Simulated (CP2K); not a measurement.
# The N K edge of 2-pyrrolidone in the gas phase

2-pyrrolidone (C₄H₇NO) as a free molecule: its N 1s excitations, computed by linear-response time-dependent DFT in CP2K (PBE with 45 % exact exchange, aug-cc-pVDZ basis) at a relaxed geometry; the core level is corrected by the GW2X method. Each line is drawn as a Gaussian of 0.4 eV full width. The dashed line marks the ionisation threshold.

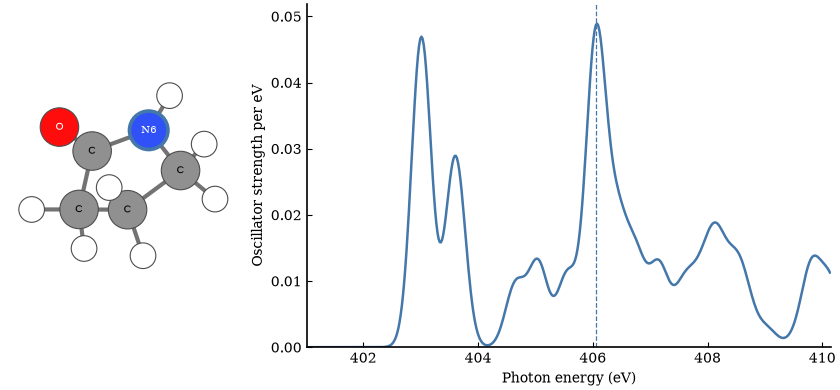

The first maximum lies at 403.0 eV, 3.0 eV below the threshold at 406.1 eV. Vibrations are left out, and the scale can be off by about 1 eV. Lines above the threshold stand for a continuum and depend on the basis set.

The run (CP2K, core-level spectrum, PBEh(45%), all-electron, C4H7NO, 13 atoms, basis aug-cc-pVDZ) took 30 s on 2 threads of Arm Neoverse V1, shared host.
